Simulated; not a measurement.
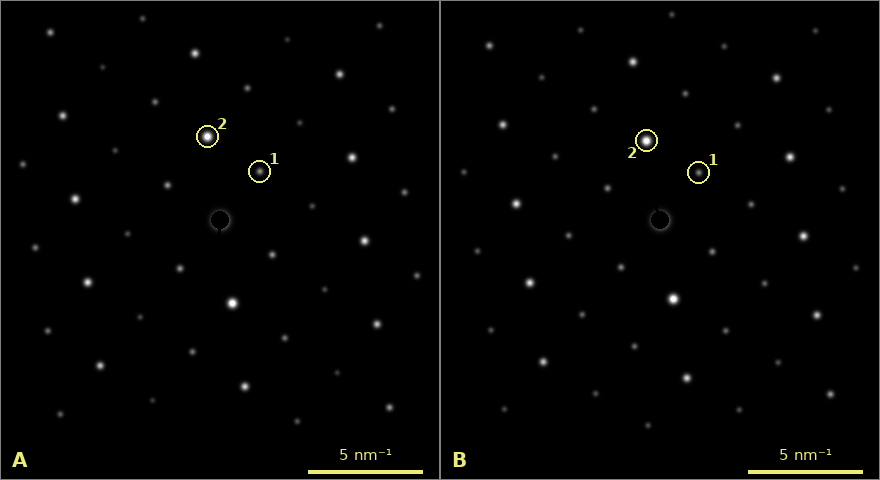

Kinematic electron diffraction patterns (300 kV, B = 0.5 Å², same scale) along [100] of the run's own cell, for the start and the end of one relaxation of ScPb2 with DFT PBE, scalar-relativistic, plane waves, PAW. k mesh 16×16×16. The start is a generated model structure, and the relaxation ends in the nearest stationary point of its symmetry, not necessarily the ground state. Spot 1 is 0 -1 0 and spot 2 is 0 0 -1 in both.

Start structure:

```yaml
crystal:
  lattice:
    - [-1.99686, 1.99686, 4.89855]
    - [1.99686, -1.99686, 4.89855]
    - [1.99686, 1.99686, -4.89855]
  atoms:
    - { symbol: Sc, position: [0.00000, 0.00000, 0.00000] }
    - { symbol: Pb, position: [0.66500, 0.66500, 0.00000] }
    - { symbol: Pb, position: [0.33500, 0.33500, 0.00000] }
```

**Which pattern belongs to the start structure, and which to the relaxed one?**

B is the start: its cell gives d(1) = 3.698 Å, d(2) = 2.824 Å and an angle of 49.1°. A is the relaxed structure, with d(1) = 3.602 Å (-2.6 %), d(2) = 2.688 Å (-4.8 %) and 47.9°.

**Summarise the relaxation behind the change.**

The volume changed by +4.2 % to 27.14 Å³ an atom; with the mean shift removed, the atoms moved by up to 0.11 Å relative to the cell; the space group stayed I4/mmm (No. 139); the free energy fell by 38 meV an atom. Relaxed cell: a = 6.242 Å, b = 6.242 Å, c = 6.242 Å, α = 144.54°, β = 144.54°, γ = 51.02°.

The PBE cell relaxation behind this (3 atoms in its input) needed 8.1 min on one thread of Arm Neoverse V1, with a peak memory of 0.78 GiB. Command: `dft run input.yaml --threads 1 --pin off --max-ram 2560MiB --backend cpu --events-out ev --progress --plain --runs-dir out`. The host was shared, and the program was a development build.
